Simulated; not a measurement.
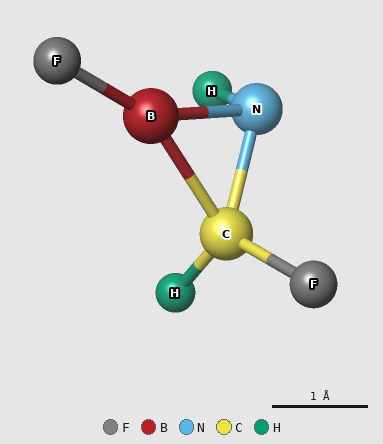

Starting structure of CH2BF2N. The picture is a ball-and-stick view, seen from a free direction.

The run prepares the start of a later molecular dynamics calculation, from a guessed geometry.

Theory: RKS PBE0-D4/6-31G.

Input file:
```yaml
crystal:
  periodic: [false, false, false]
  atoms:
    - { symbol: F, position_ang: [-2.2698, 0.3234, 0.315] }
    - { symbol: B, position_ang: [-0.9121, 0.057, 0.2515] }
    - { symbol: "N", position_ang: [0.5021, 0.047, 0.8632] }
    - { symbol: C, position_ang: [0.4774, -0.3004, -0.4994] }
    - { symbol: F, position_ang: [0.5723, -1.6758, -0.7071] }
    - { symbol: H, position_ang: [0.8241, 1.0637, 0.9428] }
    - { symbol: H, position_ang: [0.867, 0.4171, -1.2117] }
basis:
  gaussian: { orbitals: "6-31G" }
hamiltonian:
  xc: pbe0
  dispersion: d4
relax:
  f_tol: 0.02
  max_steps: 40
scf:
  lower_state_search: "off"
```

Run as
```bash
dft run input.yaml --threads 1 --pin off --max-ram 2048MiB --backend cpu --events-out ev --progress --plain --runs-dir out
```

### What does the optimiser find from here?

After 11 accepted moves (12 points after the start) the energy has fallen by 173.6 kJ/mol. The largest force component goes from 4.4 to 0.0043 eV/Å. The line search rejected the trial step at point 4 of the run, counted from 0. The largest move after the best rigid fit is that of H6, 0.55 Å. By element the largest moves are H 0.55 Å, N 0.45 Å, F 0.24 Å, C 0.18 Å, B 0.13 Å. Some distances before and after: B2–N3 1.541 → 1.365 Å, B2–C4 1.619 → 1.543 Å, N3–H6 1.069 → 1.005 Å, N3–C4 1.406 → 1.470 Å. Bond angles that change, for instance: B2–N3–H6 107.4° → 158.3°, C4–N3–H6 108.2° → 135.9°, F5–C4–H7 122.1° → 108.2°. The run took 23 s on 1 thread of Arm Neoverse V1 (shared host), peak memory 0.14 GiB.

The structure at the end:

```xyz
7

F    -2.2490    0.2610    0.3857
B    -0.9254    0.1569    0.1688
N     0.3088    0.4191    0.6904
C     0.3372   -0.2624   -0.6121
F     0.7738   -1.6136   -0.5847
H     0.9938    0.7369    1.3536
H     0.8218    0.2340   -1.4473
```

After the run, drawn alike:

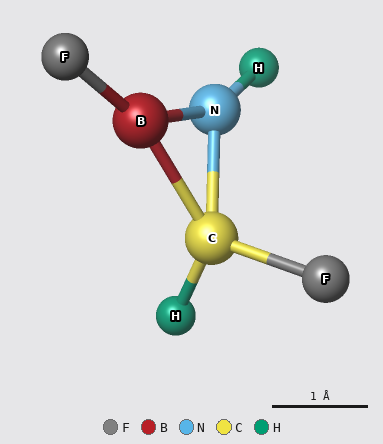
